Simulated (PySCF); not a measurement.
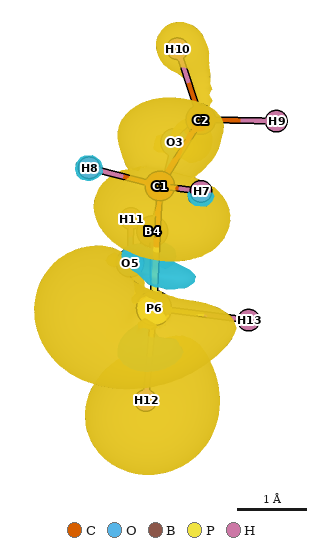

*C2H7BO2P (doublet). Isosurfaces of the spin density at +0.015 (yellow) and −0.015 e/Å³ (cyan), seen at an oblique angle.*

Geometry: GFN2-xTB.

Theory: UKS B3LYP, pcH-1 on B C H O P, non-relativistic, mean-field spin-orbit, GIAO in PySCF.

```xyz
13

C    -1.2122   -0.2911   -0.7695
C    -1.1438   -0.3959    0.7431
O    -0.0839    0.3893    1.2825
B     0.9556    0.6459    0.4576
O     2.0415    1.3246    0.8514
P     0.7349   -0.0332   -1.3244
H    -1.6519   -1.1704   -1.2311
H    -1.7474    0.6035   -1.0864
H    -0.9690   -1.4349    1.0497
H    -2.0666   -0.0406    1.2149
H     2.0417    1.6253    1.7617
H     2.0984    0.1606   -1.8646
H     0.9984   -1.3827   -1.1026
```

**Which atoms carry the spin?**

The unpaired spin (1 electron) lies mostly on P6 (about 0.4), C1 (about 0.3) and H12 (about 0.2), in electrons by Hirshfeld's partition.

Run time: the PySCF run behind this (13 atoms in its input) took 47 s of wall time on one thread of Arm Neoverse V1, with a peak memory of 0.89 GiB. The host was shared, so the time is rough.
